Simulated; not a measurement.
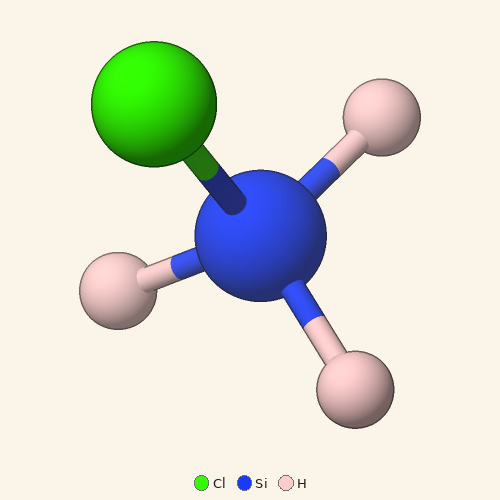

A ball-and-stick model of a molecule.

Describe the molecule.

It has 5 atoms: 1 chlorine, 3 hydrogen and 1 silicon (ClH3Si). The point group is C3v. Coordination: 1 Si tetrahedral.

More results for the same structure follow; atom numbers are the same in all pictures, views and colours differ. Computed geometry: PBE0-D4/def2-TZVP optimisation.

**Electronic properties**

Properties computed with RKS PBE0-D4/def2-TZVPP.

Question: What is the LUMO energy (Kohn–Sham orbital)?

Answer: −0.09 eV.

Question: What is the HOMO energy (Kohn–Sham orbital)?

Answer: −9.03 eV.

**Dipole moment**

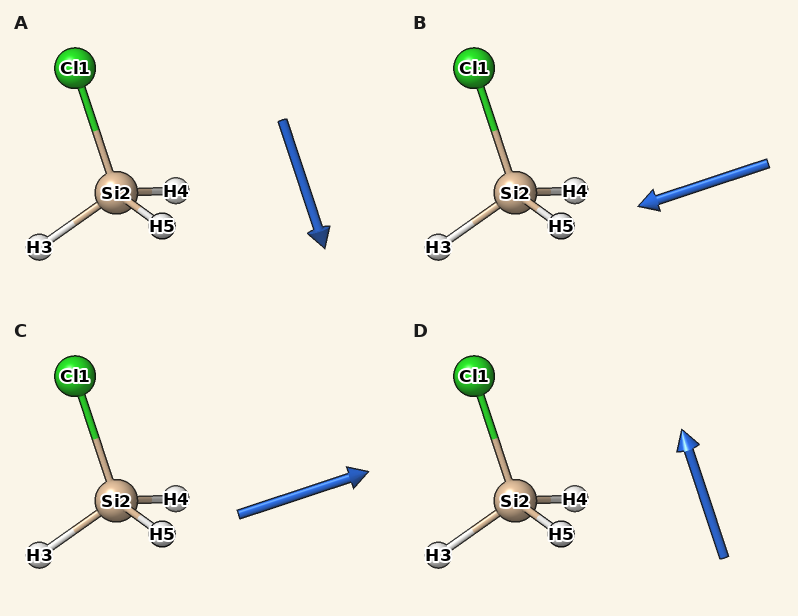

The same molecule four times, each with an arrow. Properties computed with RKS PBE0-D4/def2-TZVP.

Question: Which arrow points along the dipole moment, from the negative to the positive end?

Answer: A. The dipole moment is 1.26 D; it points from the side of Cl1 to the side of H3, H4, H5 (the outermost atoms at the two ends).

**Vibrations**

Harmonic vibrations computed with RKS PBE0-D4/def2-TZVP at a stationary point of the same level.

Question: How many vibrational modes are there, and where do they lie?

Answer: 9 modes: 552, 656, 656, 944, 947, 947, 2248, 2261, 2261 cm⁻¹.

Wall times with 5 atoms in the input: PBE0-D4/def2-TZVPP, 0.65 s; PBE0-D4/def2-TZVP relaxation, 2.5 s; PBE0-D4/def2-TZVP vibrational analysis, 7 s. They ran on 4 threads of Arm Neoverse V1. Launch command: `dft run in.yaml --threads 4 --pin off --events-out ev --progress --plain --max-ram 9574MiB`. The times give a sense of scale, and aren't a controlled comparison. The hosts were shared, and the program was a development build.
